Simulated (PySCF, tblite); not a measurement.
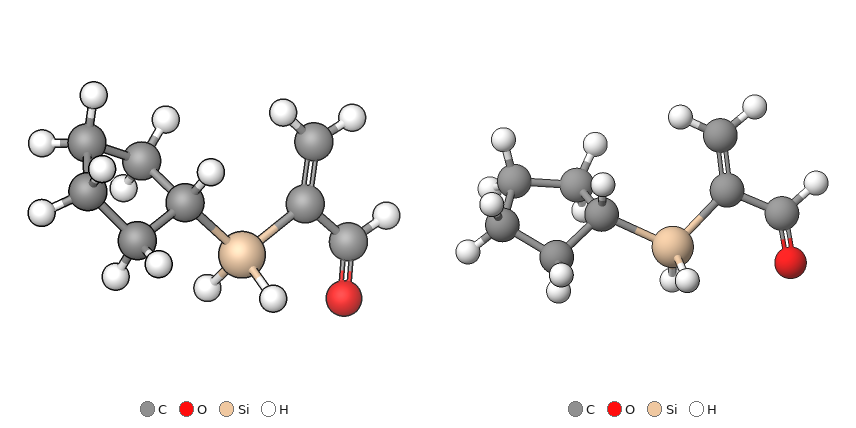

Both panels show the same species.

The computed structure is the end point of a GFN2-xTB optimisation. A GFN2-xTB frequency run at this geometry shows a minimum.

Identify the structure.

It has 24 atoms: 8 carbon, 14 hydrogen, 1 oxygen and 1 silicon (C8H14OSi). Its SMILES string is `C=C(C=O)[SiH2]C1CCCC1`. Independent rings (smallest set): 1 of 5 members. Among its groups: aldehyde, alkene, Si–H bond. This geometry has C1 symmetry. Coordination: 3 C trigonal planar; 1 Si tetrahedral; 5 C tetrahedral.

The parts below concern this one geometry. Atoms keep their numbers from picture to picture.

## Shape

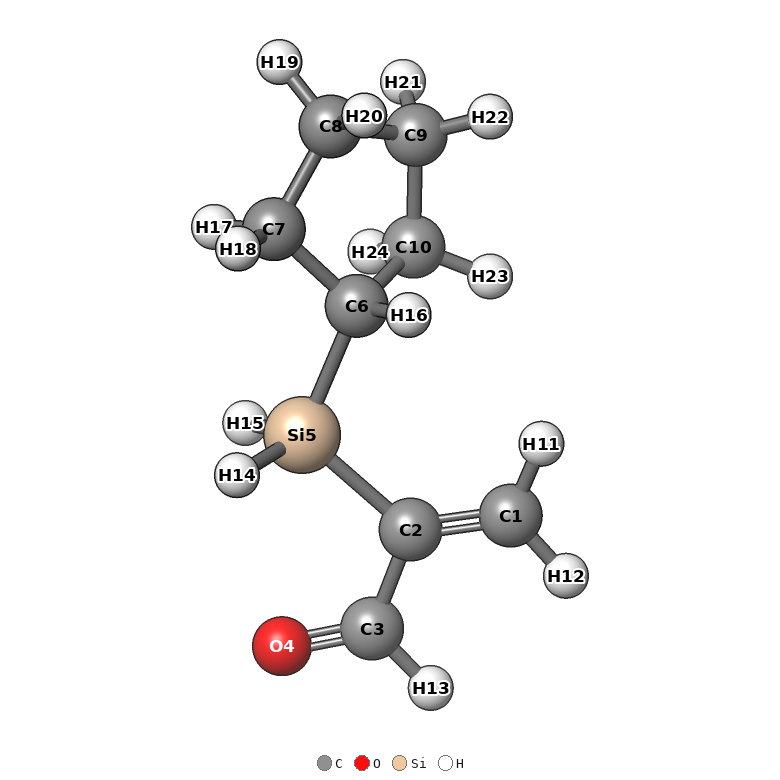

Atoms carry their numbers in the input. A GFN2-xTB frequency run at this geometry shows a minimum.

List the bonds and their lengths. Leave out bonds to hydrogen.

```tsv
bond	length (Å)	order
C1–C2	1.332	double
C2–C3	1.459	single
C2–Si5	1.898	single
C3–O4	1.206	double
Si5–C6	1.902	single
C6–C7	1.527	single
C6–C10	1.531	single
C7–C8	1.530	single
C8–C9	1.540	single
C9–C10	1.537	single
```

## Ring current

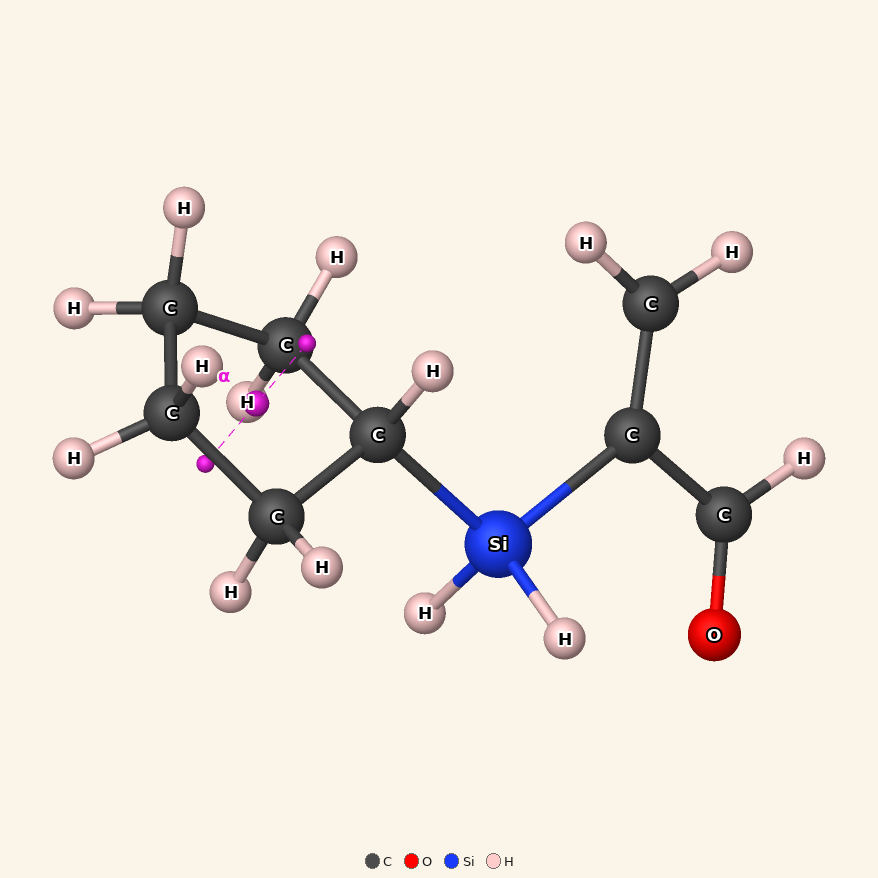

The small points mark where nucleus-independent chemical shifts (NICS) were computed: at the centre of each lettered ring and 1 Å above and below it. A GFN2-xTB frequency run at this geometry shows a minimum. Properties computed with GIAO PBE0/pcSseg-1 NMR shielding, non-relativistic, gas phase (PySCF 2.14.0).

Give NICS(0), NICS(1) and the out-of-plane component NICS(1)zz for each ring (means of the two sides).

| ring | members | NICS(0) | NICS(1) | NICS(1)zz |
| --- | --- | --- | --- | --- |
| α | C5 | −5.7 | −4.3 | −4.8 |

Values in ppm.

Question: What do the values say about the ring currents?

Answer: Ring α: weak, as in a non-aromatic ring. NICS is one index among several.

## Dipole moment

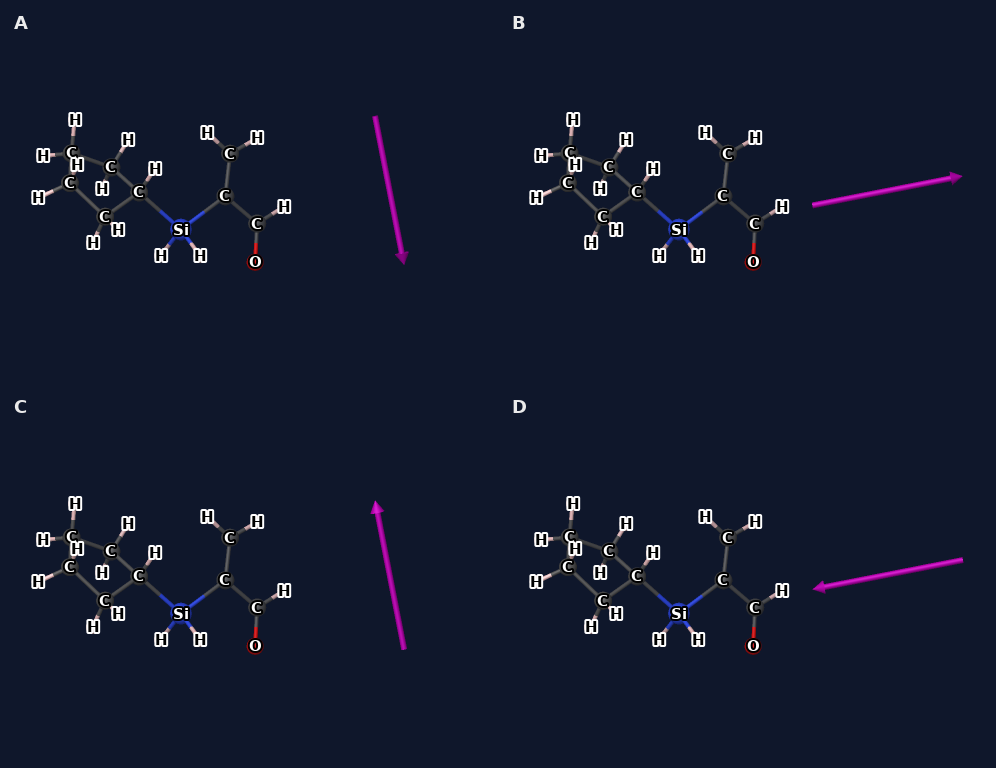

The same molecule four times, each with an arrow. A GFN2-xTB frequency run at this geometry shows a minimum. Method: PBE0/pcSseg-1, gas phase (PySCF 2.14.0).

Question: Which arrow points along the dipole moment, from the negative to the positive end?

Answer: C. The dipole moment is 3.42 D.

## Quadrupole coupling

A GFN2-xTB frequency run at this geometry shows a minimum. Electric field gradients from the ground-state density, PBE0/pcSseg-1 (PySCF 2.14.0), non-relativistic apart from any core potentials.

Give the largest field-gradient component, the quadrupole coupling constant and the asymmetry for 17O at O4 (Q = −25.6 mb), 2H at H11 (Q = 2.86 mb), 2H at H12 (Q = 2.86 mb), 2H at H13 (Q = 2.86 mb), 2H at H14 (Q = 2.86 mb).

| atom | V_zz (a.u.) | e²qQ/h (MHz) | η |
| --- | --- | --- | --- |
| O4 | −1.984 | 11.93 | 0.55 |
| H11 | 0.333 | 0.224 | 0.02 |
| H12 | 0.324 | 0.217 | 0.03 |
| H13 | 0.269 | 0.181 | 0.03 |
| H14 | 0.162 | 0.109 | 0.02 |

The geometry is semi-empirical. Around Si such bond lengths and angles can be off by a tenth of an ångström or more and by several degrees, and values that hang on the shape move with them.

Wall times with 24 atoms in the input: PBE0/pcSseg-1 NMR shielding in PySCF, 64 s, on one thread of Intel Xeon Platinum 8488C. Time covers all that its run computed. The hosts were shared with other jobs.
